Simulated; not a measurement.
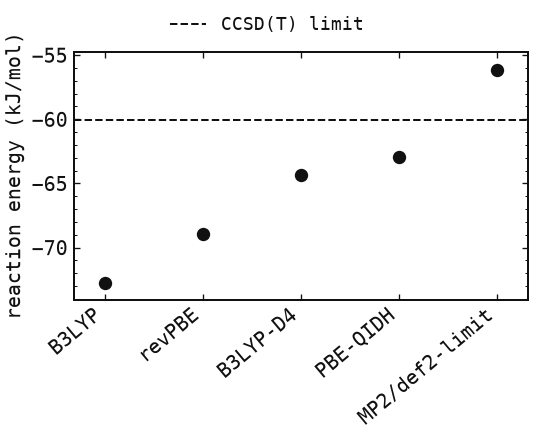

Electronic reaction energy of C₄H₈ (CC1CC1) + H₂ ([H][H]) → C₃H₆ (C1CC1) + CH₄ (C) (SMILES in brackets) at several levels (functionals in def2-TZVPP unless a basis is named), isolated molecules at PBE0-D4 triple-zeta geometries, minima by their frequencies, no zero-point or thermal terms. The line is frozen-core CCSD(T) at the basis limit (MP2 extrapolated from triple and quadruple zeta, plus CCSD(T) less MP2 in a smaller set). PBE-QIDH holds a correlation term that converges slowly with the basis, so part of the distance to the limit is basis error. No dispersion term is added to B3LYP, revPBE and PBE-QIDH.

Question: What range do the values span, the line included?

Answer: From −72.8 kJ/mol (B3LYP) to −56.1 kJ/mol (MP2/def2-limit).

Question: Which level comes closest to the line (CCSD(T) limit), and which misses most?

Answer: Closest PBE-QIDH (−62.9 kJ/mol), against −60.1 kJ/mol; farthest B3LYP (−72.8 kJ/mol).
